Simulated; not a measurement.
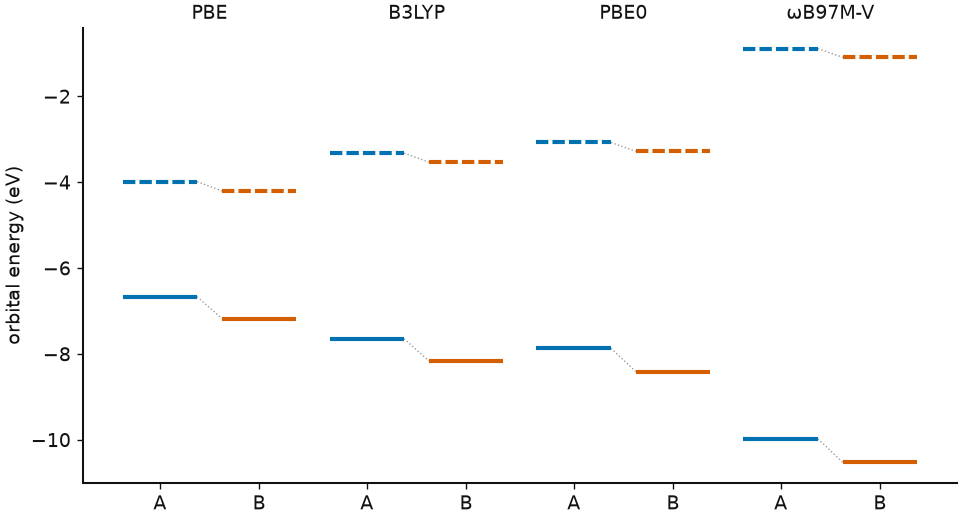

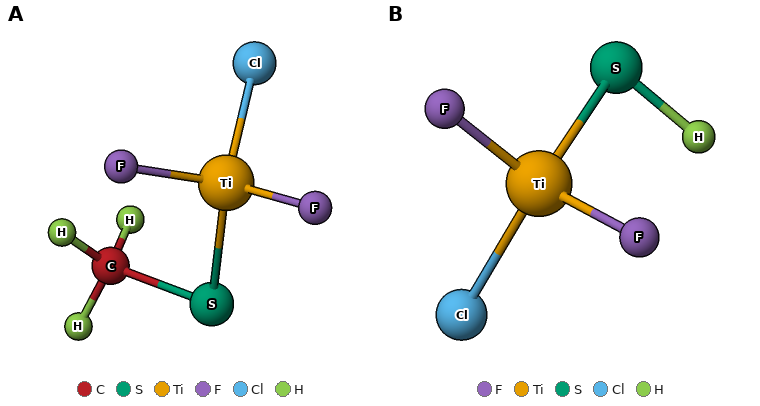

One change: A, CH₃ClF₂STi (SMILES C[S][Ti]([F])([F])[Cl]), becomes B, TiHSClF₂ (SMILES [F][Ti]([F])([SH])[Cl]). CH₃ on S is replaced by H. HOMO (solid) and LUMO (dashed) computed in def2-TZVPP at PBE0-D4/def2-TZVP geometries, both minima by their frequencies, gas phase.

### What does the change do to HOMO and LUMO?

PBE: the HOMO falls by 0.51 eV, the LUMO falls by 0.22 eV, and the separation goes from 2.68 to 2.97 eV. B3LYP: the HOMO falls by 0.52 eV, the LUMO falls by 0.21 eV, and the separation goes from 4.32 to 4.63 eV. PBE0: the HOMO falls by 0.54 eV, the LUMO falls by 0.21 eV, and the separation goes from 4.79 to 5.13 eV. ωB97M-V: the HOMO falls by 0.55 eV, the LUMO falls by 0.20 eV, and the separation goes from 9.09 to 9.43 eV.

### Do the functionals agree on the effect?

They agree on the direction for both levels; the HOMO shift lies between −0.55 and −0.51 eV and the LUMO shift between −0.22 and −0.20 eV, while the separations themselves differ by up to 6.5 eV between functionals.

Known limits of this run: one conformer of each flexible molecule.
